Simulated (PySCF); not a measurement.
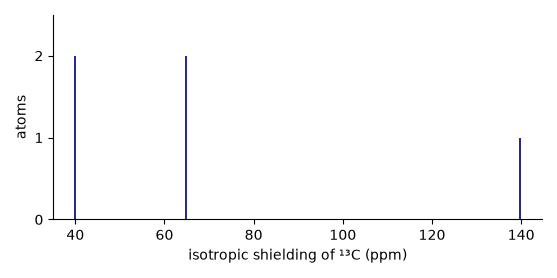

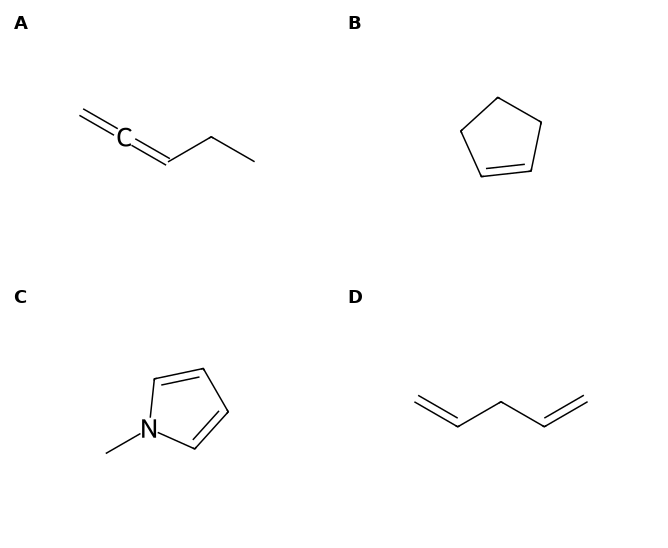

The sticks are computed shieldings of one of the molecules, for one fixed geometry (GFN2-xTB) with near-equal lines merged to their mean. Low shielding means a high chemical shift. Method: GIAO PBE0/pcSseg-1 NMR shielding, non-relativistic, gas phase (PySCF 2.14.0).

Which molecule gives this pattern?

D, `C=CCC=C`. Its 5 C atoms give lines at 40.0 (2 atoms), 64.9 (2 atoms), 139.7 ppm.

Cost: 4 timed runs behind this (PBE0/pcSseg-1 NMR shielding; inputs of 13 atoms) took 7.6 to 18 s of wall time each, on one thread (processor not recorded).
